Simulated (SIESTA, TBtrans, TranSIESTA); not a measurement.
# two W(110) faces with their outer planes 3.7 Å apart: electron transport, part 2 of 5

Wanted: T(E) and the current-voltage curve of two W(110) faces with their outer planes 3.7 Å apart. The current runs along the third cell vector; the first and last atoms are layers of the leads.

SIESTA 5.4.2, TranSIESTA 5.4.2 and TBtrans 5.4.2; PBE, numerical atomic orbitals (SZP), PseudoDojo norm-conserving files converted to PSML; Green functions with half-infinite leads (the session's first sound run).

So far. Step 2 (One principal layer of the lead): SIESTA lists orbital radii in bohr. The longest on the lead's atoms, 6.68 bohr, is 3.54 Å, so two such orbitals overlap up to 7.07 Å; the nearest atoms of layers two apart are 11.35 Å apart. The projectors of the pseudopotentials let the Hamiltonian reach a little farther than the overlap.

## Step 3: The junction at zero bias, case first run

This step: PBE, numerical atomic orbitals (SZP), PseudoDojo norm-conserving files converted to PSML; open system by non-equilibrium Green functions (TranSIESTA 5.4.2).

The scattering region is made self-consistent with the leads attached; the density comes from a contour in the complex plane, and the charge is free to flow in or out.

The input, DEV.fdf:

```
SystemLabel DEV
NumberOfAtoms 12
NumberOfSpecies 1
%block ChemicalSpeciesLabel
  1 74 W
%endblock ChemicalSpeciesLabel
LatticeConstant 1.0 Ang
%block LatticeVectors
  3.180000 0.000000 0.000000
  1.590000 2.248600 0.000000
  0.000000 0.000000 28.434595
%endblock LatticeVectors
AtomicCoordinatesFormat Ang
%block AtomicCoordinatesAndAtomicSpecies
  0.000000 0.000000 1.124300 1
  1.590000 0.000000 3.372899 1
  0.000000 0.000000 5.621499 1
  1.590000 0.000000 7.870098 1
  0.000000 0.000000 10.118698 1
  1.590000 0.000000 12.367298 1
  0.000000 0.000000 16.067298 1
  1.590000 0.000000 18.315897 1
  0.000000 0.000000 20.564497 1
  1.590000 0.000000 22.813096 1
  0.000000 0.000000 25.061696 1
  1.590000 0.000000 27.310295 1
%endblock AtomicCoordinatesAndAtomicSpecies
XC.Functional GGA
XC.Authors PBE
PAO.BasisSize SZP
PAO.EnergyShift 0.01 Ry
PAO.SplitNorm 0.15
Mesh.Cutoff 300 Ry
ElectronicTemperature 300 K
Spin non-polarized
MaxSCFIterations 200
SCF.MustConverge true
SCF.DM.Tolerance 0.002
SCF.H.Tolerance 0.03 eV
TS.SCF.DM.Tolerance 0.0001
TS.SCF.H.Tolerance 2.205e-04 Ry
SCF.Mixer.Method Pulay
SCF.Mixer.Weight 0.05
SCF.Mixer.History 10
WriteMullikenPop 1
%block kgrid.MonkhorstPack
  8 0 0 0.0
  0 10 0 0.0
  0 0 2 0.0
%endblock kgrid.MonkhorstPack
%block TS.Elecs
  Left
  Right
%endblock TS.Elecs
%block TS.Elec.Left
  HS ELEC.TSHS
  DM-init bulk
  chemical-potential Left
  semi-inf-direction -A3
  electrode-position 1
  bulk true
  Eta 0.0001 eV
  Out-of-core true
  tbt.Out-of-core false
%endblock TS.Elec.Left
%block TS.Elec.Right
  HS ELEC.TSHS
  DM-init bulk
  chemical-potential Right
  semi-inf-direction +A3
  electrode-position end -1
  bulk true
  Eta 0.0001 eV
  Out-of-core true
  tbt.Out-of-core false
%endblock TS.Elec.Right
%block TS.ChemPots
  Left
  Right
%endblock TS.ChemPots
%block TS.ChemPot.Left
  mu V/2
  contour.eq
    begin
      C-Left
      T-Left
    end
%endblock TS.ChemPot.Left
%block TS.Contour.C-Left
  part circle
  from -100.0 eV + V/2 to -10 kT + V/2
  points 40
  method g-legendre
%endblock TS.Contour.C-Left
%block TS.Contour.T-Left
  part tail
  from prev to inf
  points 10
  method g-fermi
%endblock TS.Contour.T-Left
%block TS.ChemPot.Right
  mu -V/2
  contour.eq
    begin
      C-Right
      T-Right
    end
%endblock TS.ChemPot.Right
%block TS.Contour.C-Right
  part circle
  from -100.0 eV - V/2 to -10 kT - V/2
  points 40
  method g-legendre
%endblock TS.Contour.C-Right
%block TS.Contour.T-Right
  part tail
  from prev to inf
  points 10
  method g-fermi
%endblock TS.Contour.T-Right
TS.Elecs.Neglect.Principal true
TS.Contours.Eq.Pole 2.5 eV
%block TS.Contours.nEq
  neq
%endblock TS.Contours.nEq
%block TS.Contour.nEq.neq
  part line
  from -|V|/2 - 5 kT to |V|/2 + 5 kT
  delta 0.02 eV
  method mid-rule
%endblock TS.Contour.nEq.neq
Diag.ParallelOverK true
SaveElectrostaticPotential true
DM.UseSaveDM true
SolutionMethod transiesta
TS.Voltage 0 eV
TS.SCF.dQ.Converge false
TS.Contours.nEq.Eta 0.005 eV
```

Run with:

```console
OMP_NUM_THREADS=1 mpirun -n 4 siesta DEV.fdf > main.scf0.out
```

The program printed:

```text
[set-up: chosen lines alone; mixer, timer, moment and ruler lines and repeats of a warning are left out throughout]
                           *  WELCOME TO SIESTA  *
reinit: Reading from file DEV.fdf
reinit: System Label: DEV
Semicore shell(s) with  8 electrons included in the valence for W
# WARNING: This information might be incomplete!
siesta: System type = bulk
initatomlists: Number of atoms, orbitals, and projectors:     12   156   384
redata: Spin configuration                          = none
redata: Mesh Cutoff                                 =   300.0000 Ry
redata: Max. number of SCF Iter                     =      200
Total number of electrons:   168.000000
siesta: k-grid: Number of k-points = 93
Electrode: Left has very few k-points in the semi-infinite direction, at least 20 is recommended.
ts: Voltage                                         =    0.0000 Volts
ts: Electronic temperature                          =  300.000000 K
ts: Solution method                                 =    BTD
ts:           >> Electrodes <<
ts: >> Left
ts:   Semi-infinite direction for electrode         = negative wrt. E3
ts:   Chemical shift                                =    0.000000 eV
ts:   Electronic temperature                        =  300.000000 K
ts:   Bulk H, S in electrode region                 =    T
ts: >> Right
ts:   Semi-infinite direction for electrode         = positive wrt. E3
ts:   Chemical shift                                =    0.000000 eV
ts:   Electronic temperature                        =  300.000000 K
ts:   Bulk H, S in electrode region                 =    T
ts:            >> Residual contour <<
ts:    Number of poles                              =   16
ts:          >> Equilibrium contour <<
 Left principal cell is perfect!
 Right principal cell is perfect!
Attempting to read DM, EDM from TSDE file... Failed...
Attempting to read DM from file... Failed...
transiesta: Initialization run using siesta
InitMesh: MESH = 32 x 30 x 320 = 307200
InitMesh: Mesh cutoff (required, used) =   300.000   350.032 Ry
[...]
iscf     Eharris(eV)        E_KS(eV)     FreeEng(eV)     dDmax    Ef(eV) dHmax(eV)
   scf:    1   -24716.479253   -24747.313814   -24747.322096  1.784007 -1.875563 24.357318
   scf:    2   -24571.170342   -24698.460858   -24698.474082  0.099160 -1.358396125.573402
   scf:    3   -24764.504151   -24749.374933   -24749.386075  0.063740 -1.809515 26.007871
   scf:    4   -24752.253010   -24751.079371   -24751.089992  0.018542 -1.943374 15.053753
   scf:    5   -24753.624789   -24752.427093   -24752.435991  0.036817 -2.445779 15.292723
   scf:    6   -24754.941889   -24754.007811   -24754.019308  0.063052 -3.485972  4.269553
   scf:    7   -24751.831678   -24753.520843   -24753.533552  0.021247 -3.614277 13.022184
   scf:    8   -24725.831952   -24746.199097   -24746.214664  0.053261 -3.591273 45.218708
   scf:    9   -24751.512493   -24749.006038   -24749.020904  0.006701 -3.613145 36.260121
   scf:   10   -24754.562929   -24754.200990   -24754.213385  0.026759 -3.683025  0.885689
   scf:   11   -24750.285141   -24752.856943   -24752.870406  0.023962 -3.610262 18.939610
   scf:   12   -24754.454824   -24754.206069   -24754.219013  0.019271 -3.670790  2.018801
   scf:   13   -24753.818689   -24754.056709   -24754.069762  0.007846 -3.660615  6.353267
   scf:   14   -24754.273748   -24754.201708   -24754.214798  0.005807 -3.673294  2.319272
   scf:   15   -24754.227631   -24754.221683   -24754.235007  0.001683 -3.676162  0.406293
   scf:   16   -24754.222286   -24754.222266   -24754.235609  0.000362 -3.677204  0.018209
SCF Convergence by DM+H criterion
max |DM_out - DM_in|         :     0.0003622807
max |H_out - H_in|      (eV) :     0.0182087471
SCF cycle converged after 16 iterations
[...]
*  WELCOME TO TRANSIESTA  *
[...]
transiesta: Initializing bulk DM in electrodes.
[...]
transiesta: Charge distribution, target =    168.00000
Total charge                  [Q]  :    167.96679
Device                        [D]  :     54.96453
Left                          [E1] :    54.96476
Left                 / device [C1] :     1.01875
Right                         [E2] :    54.96476
Right                / device [C2] :     1.01875
Other                         [O]  :      1.03524
Excess charge                [dQ]  : -3.32072E-02
ts-q:         D        E1        C1        E2        C2         dQ
ts-q:    55.042    54.965     1.024    54.965     1.026  0.568E-01
[...]
iscf     Eharris(eV)        E_KS(eV)     FreeEng(eV)     dDmax    Ef(eV) dHmax(eV)
ts-scf:    1   -31880.141390   -31879.502772   -31879.502772  0.006329 -3.677204  3.109970
ts-q:    54.623    54.965     0.982    54.965     0.971 -0.459E+00
ts-scf:    2   -31859.855539   -31873.800904   -31873.800904  0.029753 -3.677204 21.826087
ts-q:    54.979    54.965     1.025    54.965     1.022 -0.898E-02
ts-scf:    3   -31883.468961   -31879.248144   -31879.248144  0.024077 -3.677204  0.664692
ts-q:    54.981    54.965     1.023    54.965     1.024 -0.734E-02
ts-scf:    4   -31879.274086   -31879.261490   -31879.261490  0.000890 -3.677204  0.425279
ts-q:    54.985    54.965     1.024    54.965     1.024 -0.170E-02
ts-scf:    5   -31879.388024   -31879.322965   -31879.322965  0.000970 -3.677204  0.108074
ts-q:    54.981    54.965     1.028    54.965     1.027  0.555E-03
ts-scf:    6   -31879.703374   -31879.512331   -31879.512331  0.000837 -3.677204  0.080438
ts-q:    54.978    54.965     1.028    54.965     1.028 -0.341E-03
ts-scf:    7   -31879.624328   -31879.568745   -31879.568745  0.000314 -3.677204  0.055482
ts-q:    54.976    54.965     1.030    54.965     1.030 -0.104E-03
ts-scf:    8   -31879.948290   -31879.758448   -31879.758448  0.001367 -3.677204  0.083232
ts-q:    54.982    54.965     1.028    54.965     1.028  0.357E-02
ts-scf:    9   -31879.671775   -31879.714264   -31879.714264  0.000741 -3.677204  0.325005
ts-q:    54.979    54.965     1.029    54.965     1.029  0.132E-02
ts-scf:   10   -31879.777300   -31879.746800   -31879.746800  0.000478 -3.677204  0.090409
mix: Pulay -- inversion failed, > SVD [rank/size] 6 / 9
ts-q:    54.977    54.965     1.029    54.965     1.029  0.571E-03
ts-scf:   11   -31879.767175   -31879.757311   -31879.757311  0.000158 -3.677204  0.004745
ts-q:    54.977    54.965     1.029    54.965     1.029  0.299E-03
ts-scf:   12   -31879.728978   -31879.743257   -31879.743257  0.000101 -3.677204  0.014174
ts-q:    54.978    54.965     1.029    54.965     1.029  0.125E-02
ts-scf:   13   -31879.752156   -31879.747334   -31879.747334  0.000090 -3.677204  0.046403
ts-q:    54.977    54.965     1.029    54.965     1.029  0.552E-03
ts-scf:   14   -31879.741259   -31879.744587   -31879.744587  0.000077 -3.677204  0.000491
SCF Convergence by DM+H criterion
max |DM_out - DM_in|         :     0.0000768752
max |H_out - H_in|      (eV) :     0.0004905884
     Q(TS) - Q(dev)          :     0.0005517835
SCF cycle converged after 14 iterations
[...]
siesta: E_KS(eV) =           -24754.3750
[...]
Max    0.722936    constrained
[...]
Max    0.722936    constrained
[...]
transiesta: Charge distribution, target =    168.00000
Total charge                  [Q]  :    168.00055
Device                        [D]  :     54.97716
Left                          [E1] :    54.96476
Left                 / device [C1] :     1.02931
Right                         [E2] :    54.96476
Right                / device [C2] :     1.02932
Other                         [O]  :      1.03524
Excess charge                [dQ]  :  5.51784E-04
[...]
siesta: Final energy (eV):
siesta:  Band Struct. =   -5423.050936
siesta:       Kinetic =    6614.190546
siesta:       Hartree =    4786.340420
siesta:         Edftu =       0.000000
siesta:       Eso     =       0.000000
siesta:    Ext. field =       0.000000
siesta:         Exch. =   -5037.208633
siesta:         Corr. =    -364.999977
siesta:     Bulk bias =       0.000000
siesta:   Exch.-corr. =   -5402.208611
siesta:  Ion-electron =  -17895.030444
siesta:       Ion-ion =  -12857.666911
siesta:       Ekinion =       0.000000
siesta: D3 dispersion =       0.000000
siesta:         Total =  -24754.374999
ts:         E-dN  =       0.000000
ts:     Band Stru =   -1802.598821
ts:       Kinetic =    2212.751578
ts:      Ion-elec =  -20618.961063
ts:         Total =  -31879.744587
siesta:         Fermi =      -3.677204
siesta: Atomic forces (eV/Ang):
siesta:      1    0.000000    0.000000    0.005379
siesta:      2    0.000000    0.000000    0.001435
siesta:      3   -0.000000   -0.000000   -0.035499
siesta:      4    0.000000   -0.000000    0.106317
siesta:      5   -0.000000   -0.000000    0.365718
siesta:      6    0.000000    0.000000    0.722927
siesta:      7    0.000000    0.000000   -0.722936
siesta:      8   -0.000000   -0.000000   -0.365693
siesta:      9    0.000000   -0.000000   -0.106331
siesta:     10   -0.000000   -0.000000    0.035492
siesta:     11    0.000000   -0.000000   -0.001432
siesta:     12    0.000000   -0.000000   -0.005376
siesta: ----------------------------------------
siesta:    Tot    0.000000   -0.000000    0.000001
[...]
WARNING: BASIS_ENTHALPY and BASIS_HARRIS_ENTHALPY files are deprecated. They will be removed in future releases.
[...]
Mulliken Atomic Populations:
Atom #   charge [q] valence [e]  Species
     1    -0.000000   14.000000  W
     2     0.000000   14.000000  W
     3     0.000094   13.999906  W
     4     0.002867   13.997133  W
     5    -0.059593   14.059593  W
     6     0.056356   13.943644  W
     7     0.056352   13.943648  W
     8    -0.059588   14.059588  W
     9     0.002864   13.997136  W
    10     0.000094   13.999906  W
    11    -0.000000   14.000000  W
    12     0.000000   14.000000  W
--------------------
 Total    -0.000552
[...]
Job completed
Job completed
```

Elapsed: 44 s, on 4 MPI ranks of Intel Xeon Platinum 8488C (Sapphire Rapids), shared host; peak memory 0.88 GiB.

Numbers from this step:

* orbitals: 156
* excess charge of the open region: 5.52e-4 e

The potential energy less E_F, planar mean oscillates, so the rows of the table below give means over windows of 2.27 Å about each position, cut where the curve ends. Its maxima inside the range that stand out by 2 % of the span (Å: eV): 2.2: -2.94, 4.5: -2.95, 6.8: -2.91, 9.0: -2.93, 11.3: -2.91, 14.2: 4.07, 17.1: -2.91, 19.5: -2.93, 21.7: -2.91, 23.9: -2.95, 26.1: -3.04. Its minima: 1.2: -45.4, 3.4: -45.6, 5.6: -45.5, 7.9: -45.3, 10.1: -45.6, 12.4: -45.1, 16.1: -45.1, 18.3: -45.6, 20.6: -45.1, 22.8: -45.5, 25.1: -45.6, 27.3: -45.4.

Electrostatic, planar mean. The potential energy less E_F, planar mean by z; means over each step:

```csv
z (Å),"potential energy less E_F, planar mean (eV)"
1.14,-19.4
3.41,-19.3
5.68,-19.4
7.95,-19.3
10.22,-19.4
12.49,-18.5
14.76,-4.03
17.03,-19.6
19.30,-19.7
21.57,-19.7
23.84,-19.7
26.11,-19.8
```

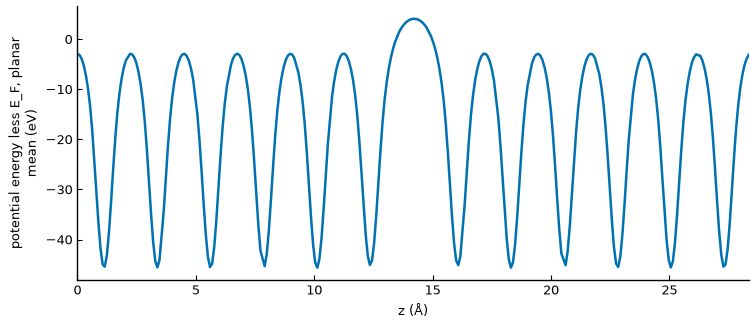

Potential energy less E_F, planar mean, plotted against z.

The open region is not held to a fixed charge; it ends 5.5e-4 electron over neutrality, which is small.

## Step 4: T(E) at 0 V, case first run

This step: PBE, numerical atomic orbitals (SZP), PseudoDojo norm-conserving files converted to PSML; open system by non-equilibrium Green functions (TBtrans 5.4.2).

With the Hamiltonian fixed, the transmission follows on an energy grid along the real axis; no further self-consistency is needed.

The input, TBT.fdf:

```
TS.Voltage 0 eV
%block TBT.k
  16 0 0 0.0
  0 18 0 0.0
  0 0 1 0.0
%endblock TBT.k
%block TBT.Contour.line
  from -1.02 eV to 1.02 eV
  delta 0.04 eV
  method mid-rule
%endblock TBT.Contour.line
TBT.T.Bulk true
TBT.DOS.Gf true
TBT.T.Eig 0
TBT.Elecs.Eta 0.0001 eV
%include DEV.fdf
```

Run with:

```console
OMP_NUM_THREADS=1 mpirun -n 4 tbtrans TBT.fdf > main.tbt0.out
```

The program printed:

```text
[set-up: chosen lines alone; mixer, timer, moment and ruler lines and repeats of a warning are left out throughout]
                           *  WELCOME TO TBtrans  *
reinit: Reading from file TBT.fdf
reinit: System Label: DEV
tbt: Number of transport k-points = 146
tbt: Electronic temperature (reference)             =  300.0000 K
tbt: No applied bias
tbt:           >> Electrodes <<
tbt: >> Left
tbt:   Chemical shift                               =    0.000000 eV
tbt:   Electronic temperature                       =  300.000000 K
tbt:   Electrode self-energy imaginary Eta          =  0.1000E-03 eV
tbt: >> Right
tbt:   Chemical shift                               =    0.000000 eV
tbt:   Electronic temperature                       =  300.000000 K
tbt:   Electrode self-energy imaginary Eta          =  0.1000E-03 eV
ts:              >> TBtrans contour <<
 Left principal cell is perfect!
 Right principal cell is perfect!
Region (4): [A]-device
  [ 5 -- 8 ]
  [ 1 -- 4 ]
  [ 5 -- 7 ]
  [ 9 -- 12 ]
  [ 6 -- 8 ]
Region (3): [TRI] device region
tbt: [memory] sum of electrode and sparse: 4.456 MB
tbt: Estimated file size of DEV.TBT.nc: 4.525 MB
[...]
Currents (ensure entire Fermi function window):
Left -> Right, V [V] / I [A]:  0.00000     V /  0.00000     A
Left -> Right, V [V] / P [W]:  0.00000     V /  0.00000     W
```

It took 25 s on 4 MPI ranks; peak memory 0.19 GiB.

Numbers from this step:

```yaml
transmission_at_the_fermi_level: 0.1518
open_channels_of_the_lead: 0.8466
conductance: 0.1534 G₀
conductance_per_area: 1.66e14 S/m²
```

One spin. Transmission against energy, zero at the Fermi level:

```csv
energy (eV),transmission
-1.000,0.223
-0.800,0.190
-0.600,0.149
-0.400,0.145
-0.200,0.146
0.000,0.152
0.200,0.180
0.400,0.249
0.600,0.292
0.800,0.346
1.000,0.404
```

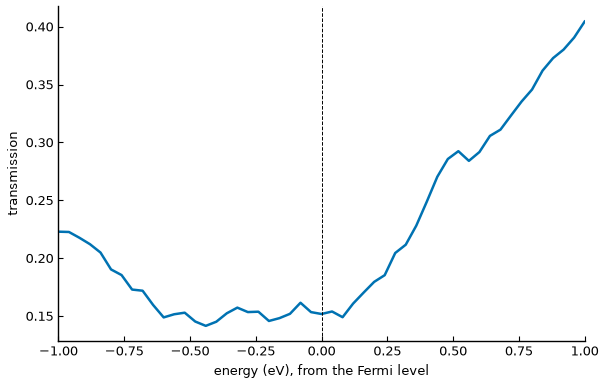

Transmission against energy.

At the mean Fermi level; k in fractions of b1, b2. Transmission by k, the first 40 of 146 rows:

```csv
k1,k2,weight,t
-0.4375,-8.92e-18,0.006944,0.1923
-0.375,-1.84e-17,0.006944,1.15e-9
-0.3125,9.72e-18,0.006944,1.14e-11
-0.25,2.68e-19,0.006944,1.17e-10
-0.1875,-9.18e-18,0.006944,0.1472
-0.125,1.34e-19,0.006944,0.1133
-0.0625,6.71e-20,0.006944,0.2885
0,0,0.003472,0.5654
0.5,-5.37e-19,0.003472,0.3479
-0.4375,0.05556,0.006944,0.1099
-0.375,0.05556,0.006944,5.86e-9
-0.3125,0.05556,0.006944,2.58e-11
-0.25,0.05556,0.006944,2.02e-11
-0.1875,0.05556,0.006944,1.26e-9
-0.125,0.05556,0.006944,0.1874
-0.0625,0.05556,0.006944,0.0365
0,0.05556,0.006944,0.003667
0.0625,0.05556,0.006944,0.3682
0.125,0.05556,0.006944,0.04125
0.1875,0.05556,0.006944,0.2992
0.25,0.05556,0.006944,0.07976
0.3125,0.05556,0.006944,5.24e-11
0.375,0.05556,0.006944,1.48e-11
0.4375,0.05556,0.006944,4.33e-8
0.5,0.05556,0.006944,0.2233
-0.4375,0.1111,0.006944,1.12e-7
-0.375,0.1111,0.006944,3.77e-10
-0.3125,0.1111,0.006944,3.08e-11
-0.25,0.1111,0.006944,3.73e-11
-0.1875,0.1111,0.006944,1.17e-9
-0.125,0.1111,0.006944,0.03389
-0.0625,0.1111,0.006944,0.7584
0,0.1111,0.006944,0.005243
0.0625,0.1111,0.006944,0.02866
0.125,0.1111,0.006944,0.08452
0.1875,0.1111,0.006944,0.2709
0.25,0.1111,0.006944,0.574
0.3125,0.1111,0.006944,0.02403
0.375,0.1111,0.006944,0.02255
0.4375,0.1111,0.006944,0.007535
```

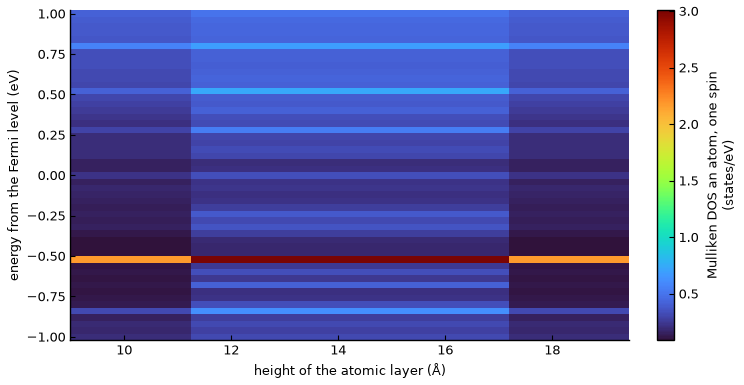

Mulliken DOS an atom, one spin over height of the atomic layer and energy from the Fermi level.

One spin. Table of open channels of the lead by energy, zero at the Fermi level:

```csv
energy (eV),open channels of the lead
-1.000,0.819
-0.880,0.846
-0.760,0.784
-0.640,0.755
-0.520,0.701
-0.400,0.666
-0.280,0.708
-0.160,0.784
-0.040,0.833
0.000,0.847
0.040,0.840
0.160,0.812
0.280,0.930
0.400,1.14
0.520,1.26
0.640,1.34
0.760,1.42
0.880,1.52
1.000,1.53
```

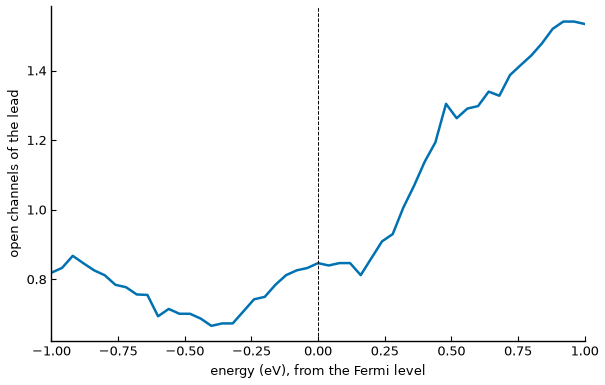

Open channels of the lead against energy.

The density of states, device has structure finer than the step of the table below, so its rows give means over 0.1 eV, whole bins alone (the curve runs from -1 to 1 eV). Peaks (eV: height): -0.84: 1.85, -0.52: 10.4, 0.80: 2.51.

One spin; device region. Density of states, device against energy, zero at the Fermi level; means over each step:

```csv
energy (eV),"density of states, device (states/eV)"
-0.9,1.06
-0.8,1.07
-0.7,0.805
-0.6,1.28
-0.5,4.01
-0.4,0.624
-0.3,0.945
-0.2,0.854
-0.1,0.775
0.0,0.893
0.1,0.869
0.2,1.03
0.3,1.26
0.4,1.26
0.5,1.70
0.6,1.51
0.7,1.48
0.8,1.93
0.9,1.63
```

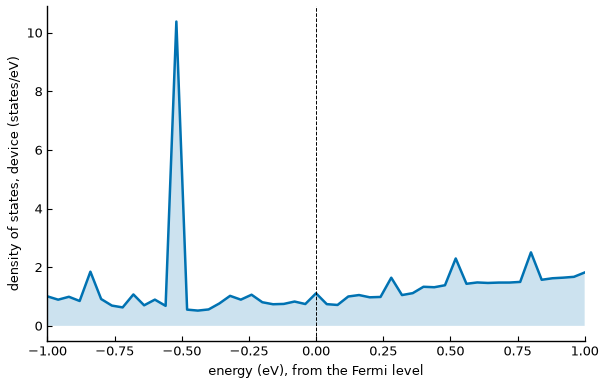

Density of states, device against energy.

The conductance is 0.153 G0. By hand: With G0 = 2e²/h = 77.48 µS, G = 0.153 × 77.48 µS = 11.9 µS, a resistance of 84.2 kΩ a cell. Per area that is a resistance of 0.00602 Ω µm², or 4.92 fΩ m² once the contact resistance of the lead's 0.8393 channels (thermal mean) is taken off.

(Continued in part 3 of 5.)

[Logs are printed without paths, hosts, clocks, repeated set-up lines and the standing remarks that a program may print on its own settings, such as how far it seeks lower states.]

[Hosts, paths, dates, database ids (printed as entryN), source tags and the programs' standing remarks are cut or masked in the printed files.]

[The hand estimate by Mott's formula is printed only where it lies within 25 % of the full integral.]
